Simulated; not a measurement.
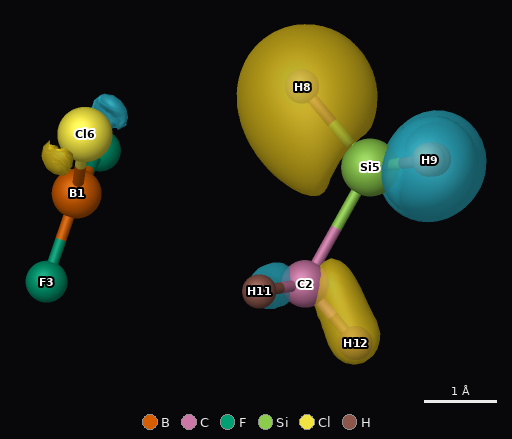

Figure. BClF$_{2}$···CH$_{6}$Si. The HOMO−1 at ±0.15 Å⁻³ᐟ² (yellow and cyan are the two phases), seen across its widest extent.

The product side of a reaction path; geometry: PBE0-D4/def2-TZVP.

Method: RKS PBE0-D4/def2-TZVPP.

```yaml
atoms:
  - { symbol: B, position_ang: [-2.3801, -0.1830, -0.6676] }
  - { symbol: C, position_ang: [1.0697, -0.3082, -0.5857] }
  - { symbol: F, position_ang: [-2.3101, -0.7403, -1.8520] }
  - { symbol: F, position_ang: [-2.2583, 1.1179, -0.5700] }
  - { symbol: Si, position_ang: [1.3076, 0.5071, 1.0835] }
  - { symbol: Cl, position_ang: [-2.6394, -1.1573, 0.7500] }
  - { symbol: H, position_ang: [2.1442, 1.7296, 0.9492] }
  - { symbol: H, position_ang: [-0.0018, 0.8964, 1.6711] }
  - { symbol: H, position_ang: [1.9849, -0.4251, 2.0243] }
  - { symbol: H, position_ang: [0.5731, 0.3673, -1.2863] }
  - { symbol: H, position_ang: [0.4761, -1.2214, -0.4975] }
  - { symbol: H, position_ang: [2.0338, -0.5831, -1.0190] }
```

Q: Describe this orbital and give its energy.

A: It lies mainly on Si5 (about 35 %), H8 (about 30 %), H7 (about 10 %) and H9 (about 10 %). Its energy is −9.40 eV.

Run time: the PBE0-D4/def2-TZVPP run behind this (12 atoms in its input) took 2.4 s of wall time on 8 threads of Arm Neoverse V2. Command: `dft run in.yaml --threads 8 --pin off --events-out ev --progress --plain --max-ram 19148MiB`. The host was shared with other jobs. The program was a development build.
